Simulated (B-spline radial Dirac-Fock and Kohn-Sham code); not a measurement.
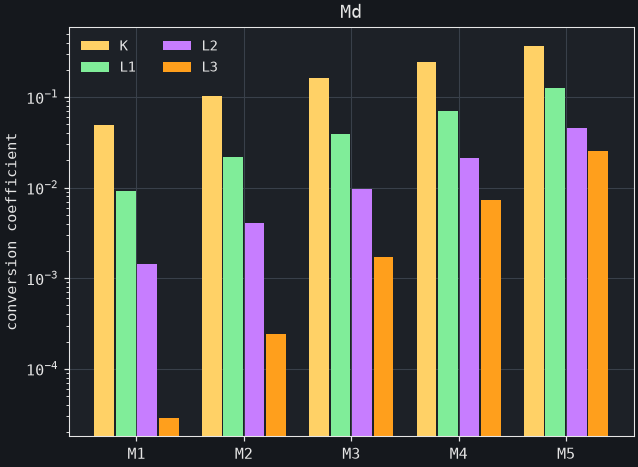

Internal conversion coefficients by shell for magnetic multipoles at a transition energy of 1110 keV (K and L shells). The figure is for mendelevium (Z = 101). Computed with a B-spline radial atomic code: a Dirac–Hartree–Slater potential of the neutral atom, no hole, surface-current nucleus.

> What are the L1 : L2 : L3 ratios for M1?

320 : 50.6 : 1.

> Which of the shells shown converts most for M1?

K, with α = 0.0494 out of 0.0600 for those shown.

> How does the sum of the shells shown change with multipole order?

From 0.0600 for M1 to 0.567 for M5.
